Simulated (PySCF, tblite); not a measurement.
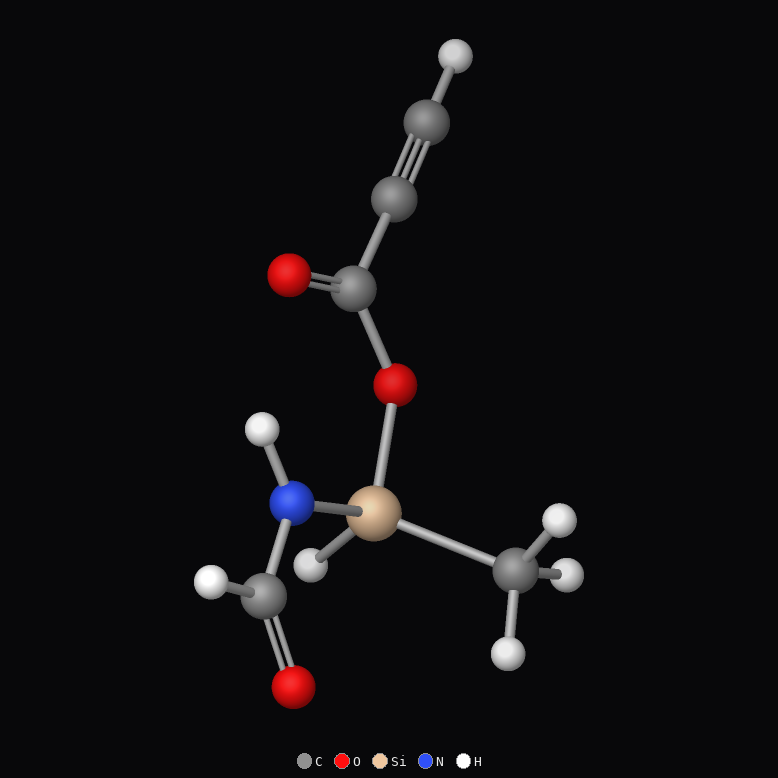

Rendered structure (ball-and-stick style). Double and triple bonds are drawn as two and three sticks.

The computed structure is the end point of a GFN2-xTB optimisation. A GFN2-xTB frequency run at this geometry shows a minimum.

Which formula does it have?

C₅H₇NO₃Si, 17 atoms: 5 carbon, 7 hydrogen, 1 nitrogen, 3 oxygen and 1 silicon.

Does it have rings?

It has no ring.

What is its SMILES?

C#CC(=O)O[Si@@H](C)NC=O

The parts below concern this one geometry. Atoms keep their numbers from picture to picture.

### Shape

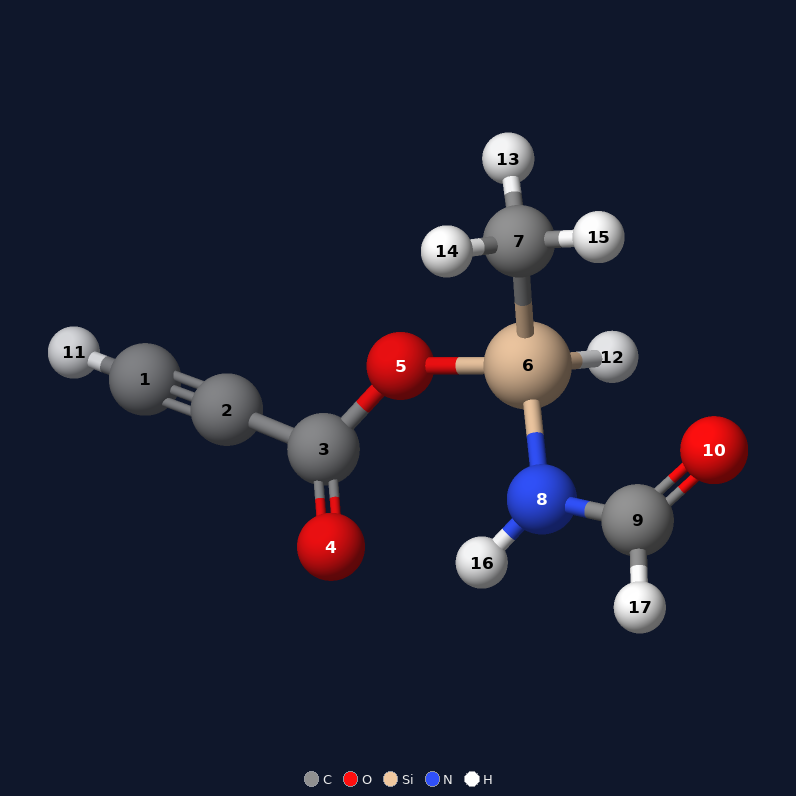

A GFN2-xTB frequency run at this geometry shows a minimum.

List the bonds and their lengths.

```csv
bond,length (Å),order
C1–C2,1.200,triple
C1–H11,1.051,single
C2–C3,1.444,single
C3–O4,1.205,double
C3–O5,1.321,single
O5–Si6,1.668,single
Si6–C7,1.889,single
Si6–N8,1.750,single
Si6–H12,1.458,single
C7–H13,1.086,single
C7–H14,1.089,single
C7–H15,1.084,single
N8–C9,1.346,single
N8–H16,1.012,single
C9–O10,1.206,double
C9–H17,1.104,single
```

### Quadrupole coupling

A GFN2-xTB frequency run at this geometry shows a minimum. Electric field gradients from the ground-state density, PBE0/pcSseg-1 (PySCF 2.14.0), non-relativistic apart from any core potentials.

Give the largest field-gradient component, the quadrupole coupling constant and the asymmetry for 17O at O4 (Q = −25.6 mb), 17O at O5 (Q = −25.6 mb), 14N at N8 (Q = 20.44 mb), 17O at O10 (Q = −25.6 mb), 2H at H11 (Q = 2.86 mb), 2H at H12 (Q = 2.86 mb), 2H at H13 (Q = 2.86 mb), 2H at H14 (Q = 2.86 mb).

```csv
atom,V_zz (a.u.),e²qQ/h (MHz),η
O4,−1.622,9.76,0.12
O5,1.456,−8.76,0.17
N8,−0.624,−3.00,0.39
O10,−1.570,9.44,0.11
H11,0.388,0.261,0.02
H12,0.162,0.109,0.00
H13,0.325,0.218,0.01
H14,0.320,0.215,0.00
```

### Electronic properties

A GFN2-xTB frequency run at this geometry shows a minimum. Properties computed with PBE0/pcSseg-1, gas phase (PySCF 2.14.0).

What is the dipole moment?

3.13 D.

What is the HOMO–LUMO gap?

6.06 eV.

What is the HOMO energy (Kohn–Sham orbital)?

−7.80 eV.

### NMR shielding

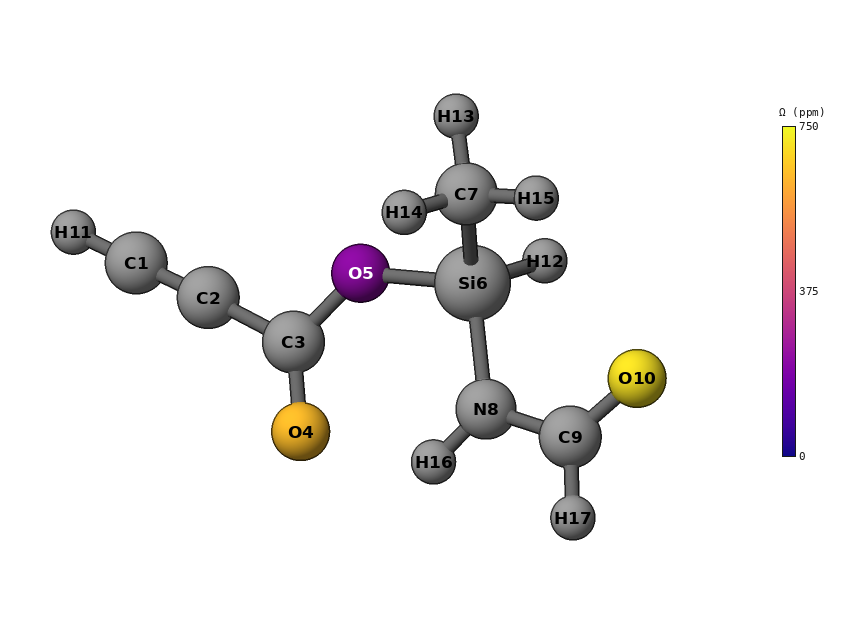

The O atoms are coloured by the span of their shielding tensor. A GFN2-xTB frequency run at this geometry shows a minimum. Method: GIAO PBE0/pcSseg-1 NMR shielding, non-relativistic, gas phase (PySCF 2.14.0). Principal shieldings σ11 ≤ σ22 ≤ σ33, span Ω = σ33 − σ11, skew κ = 3(σiso − σ22)/Ω.

Which O atom has the most anisotropic shielding?

O10, with a span of 711 ppm.

Give the shielding tensors of the O atoms.

```tsv
atom	σ11	σ22	σ33	σiso	Ω	κ
O4	−378.4	−230.4	264.4	−114.8	642.9	0.54
O5	−18.0	191.5	203.8	125.8	221.7	−0.89
O10	−405.2	−232.8	306.0	−110.7	711.3	0.51
```

Shieldings and span in ppm.

### Charges

The questions are on ESP-fitted charges. A GFN2-xTB frequency run at this geometry shows a minimum. Method: PBE0/pcSseg-1, gas phase (PySCF 2.14.0).

Which atom carries the highest charge (most positive or least negative)?

Si6 (1.07 e).

And the lowest?

N8 (−0.78 e).

Give the ESP-fitted charges atom by atom.

```tsv
atom	value (e)
C1	−0.23
C2	−0.25
C3	0.93
O4	−0.56
O5	−0.58
Si6	1.07
C7	−0.71
N8	−0.78
C9	0.55
O10	−0.53
H11	0.29
H12	−0.16
H13	0.16
H14	0.19
H15	0.20
H16	0.38
H17	0.03
```

The geometry is semi-empirical. Around Si such bond lengths and angles can be off by a tenth of an ångström or more and by several degrees, and values that hang on the shape move with them.

Wall times with 17 atoms in the input: PBE0/pcSseg-1 NMR shielding in PySCF, 94 s, on one thread of Arm Neoverse N1. The hosts were shared with other jobs.
